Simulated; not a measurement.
# Run report: PF₄, single-point calculation

The run: single-point calculation of PF₄, multiplicity 2. Method and program: CAM-B3LYP/def2-SVP, UKS.

The geometry was optimised with r2SCAN/def2-SVP.

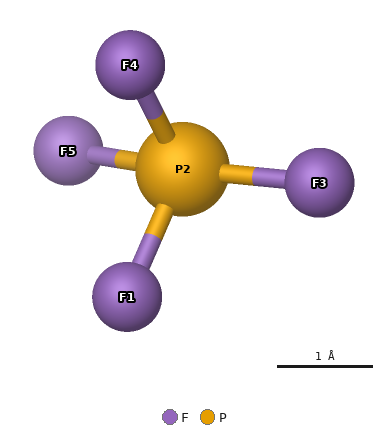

Figure 1. The structure (ball-and-stick view, seen at a tilt; atoms are numbered from 1 in the order of the input).

## Input file
```yaml
basis:
  gaussian:
    orbitals: def2-SVP
crystal:
  periodic: [false, false, false]
  atoms:
    - {symbol: F, position_ang: [0.201814, -1.193567, 1.015285]}
    - {symbol: P, position_ang: [-0.001579, 0.000642, -0.000733]}
    - {symbol: F, position_ang: [-0.022786, -0.953498, -1.321006]}
    - {symbol: F, position_ang: [1.473738, 0.516072, -0.240666]}
    - {symbol: F, position_ang: [-0.337297, 1.099102, 1.154530]}
total_charge: 0
magnetization:
  spin_polarized: true
  initial_magnetization: 1
hamiltonian:
  xc: {name: CAM-B3LYP}
```

Launch command:
```bash
dft run input.yaml --threads 1 --pin off --max-ram 3480MiB --events-out events.jsonl --progress --plain --runs-dir runs
```

## Output
```
Functional definition: CAM-B3LYP
  name "CAM-B3LYP"
  parameter alpha = 0.19
  parameter beta = 0.46
  parameter omega = 0.33/bohr
  parameter ac = 0.81
  exchange = (1 - alpha - beta)*b88_x + beta*b88_x_sr(omega) + alpha*exact_x + beta*exact_x_lr(omega)
  correlation = (1 - ac)*vwn5_c + ac*lyp_c
674 factors; integrals over basis functions are off by at most 8.0e-4 eV
171 factors; integrals over basis functions are off by at most 3.0e-6 eV
mean field evaluation 1: about -20138.9043 eV, gradient 3.8e1 eV
mean field evaluation 2: about -20136.6368 eV, gradient 4.9e1 eV
mean field evaluation 4: about -20143.6781 eV, gradient 1.3e0 eV
mean field evaluation 8: about -20143.7441 eV, gradient 1.7e-2 eV
mean field evaluation 16: about -20143.7441 eV, gradient 5.5e-5 eV
mean field -20143.74408913 eV, -740.2689413553 hartree, gradient 5.0e-5 eV, S^2 0.752728; 0 other end points of the search recorded, 0 dependent functions left out
reference -20143.74415288 eV, -740.2689436980 hartree; 26, 25 occupied and 48, 49 virtual orbitals, 674 factors
Total energy: -20143.74415288 eV, -740.2689436980 hartree
```

## Results in brief

| quantity | value |
| --- | --- |
| outcome | converged |
| total energy | −740.268944 hartree |
| basis functions | 74 |
| ⟨S²⟩ | 0.753 |
| SCF solution under orbital rotations | stable |
| hardware | 1 thread of Arm Neoverse V1, 112 GiB of memory available, shared host |
| wall time | 4.2 s |
| peak memory | 0.19 GiB |
